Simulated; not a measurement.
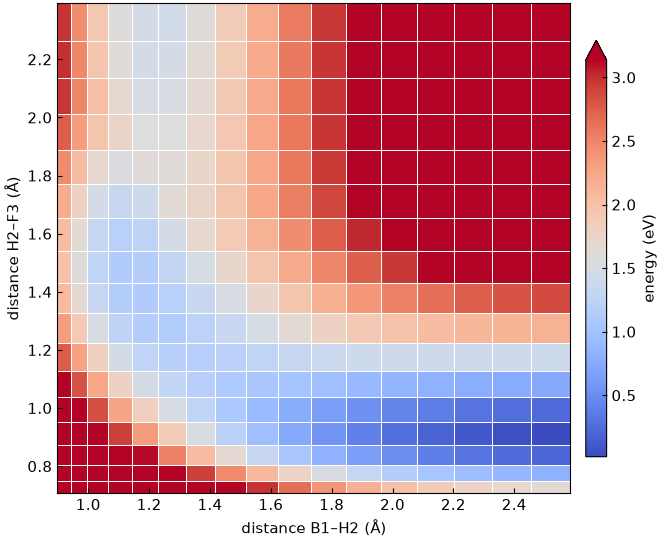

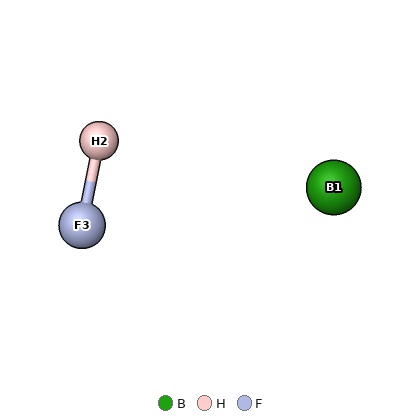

Energy landscape of the system B + HF, spin multiplicity 2. 
- First axis: distance B1–H2. Second axis: distance H2–F3.
- Nothing is relaxed (the angle B1–H2–F3 is fixed at 90 degrees).
- The grid has 17 × 17 points.
- Points are written as (first, second).
- Energies: eV, counted from B far from the relaxed HF (each part in its own basis).
- Energies and slopes of some neighbouring points disagree (a jump in structure or state, or too coarse a mesh). In part of the range the unrestricted reference is strongly spin-contaminated.
- The calculation used UHF/aug-cc-pVTZ.

The picture shows one coloured cell a grid point, one colour for all values above the top of the scale. The second picture is the structure at the lowest point.

Where are the lowest and the highest points?

The lowest grid point is at (2.520 Å, 0.910 Å), 0.017 eV from B far from the relaxed HF (each part in its own basis). It lies in a valley that leaves the map towards separated partners. Some other grid points that lie below all their computed neighbours, which need not make them true minima: (1.184 Å, 1.378 Å) (1.11 eV higher). The highest grid point, (0.920 Å, 0.728 Å), lies 9.79 eV above the lowest.

Grid values (eV):

| distance H2–F3 ↓, distance B1–H2 → | 0.920 | 1.027 | 1.184 | 1.367 | 1.570 | 1.788 | 2.021 | 2.265 | 2.520 |
| --- | --- | --- | --- | --- | --- | --- | --- | --- | --- |
| 2.199 | 3.00 | 1.98 | 1.47 | 1.64 | 2.22 | 2.97 | 3.60 | 3.91 | 4.05 |
| 1.949 | 2.75 | 1.96 | 1.57 | 1.71 | 2.25 | 2.97 | 3.57 | 3.87 | 4.00 |
| 1.711 | 2.21 | 1.47 | 1.41 | 1.75 | 2.24 | 2.89 | 3.43 | 3.72 | 3.85 |
| 1.485 | 1.98 | 1.27 | 1.16 | 1.50 | 1.96 | 2.50 | 2.96 | 3.24 | 3.37 |
| 1.274 | 2.32 | 1.51 | 1.15 | 1.22 | 1.50 | 1.80 | 2.00 | 2.10 | 2.15 |
| 1.081 | 3.38 | 2.25 | 1.48 | 1.18 | 1.06 | 0.96 | 0.85 | 0.78 | 0.74 |
| 0.910 | 5.28 | 3.67 | 2.34 | 1.52 | 0.96 | 0.55 | 0.27 | 0.10 | 0.02 |
| 0.772 | 8.29 | 6.09 | 4.17 | 2.92 | 2.09 | 1.52 | 1.15 | 0.94 | 0.83 |

The table holds every second grid line.

The input of one point:

```yaml
crystal:
  periodic: [false, false, false]
  atoms:
    - { symbol: B, position_ang: [-2.52, 0.0, 0.0] }
    - { symbol: H, position_ang: [0.0, 0.0, 0.0] }
    - { symbol: F, position_ang: [0.0, 0.91, 0.0] }
magnetization:
  spin_polarized: true
  initial_magnetization: 1
basis:
  gaussian: { orbitals: aug-cc-pVTZ }
hamiltonian:
  xc: hf
output:
  forces: true
```

Each point was launched as `dft run input.yaml --threads 1 --pin off --max-ram 2560MiB --backend cpu --events-out ev --progress --plain --runs-dir out`. The whole map (289 points run) took 21 min on 1 thread of Arm Neoverse V2, on a shared host.
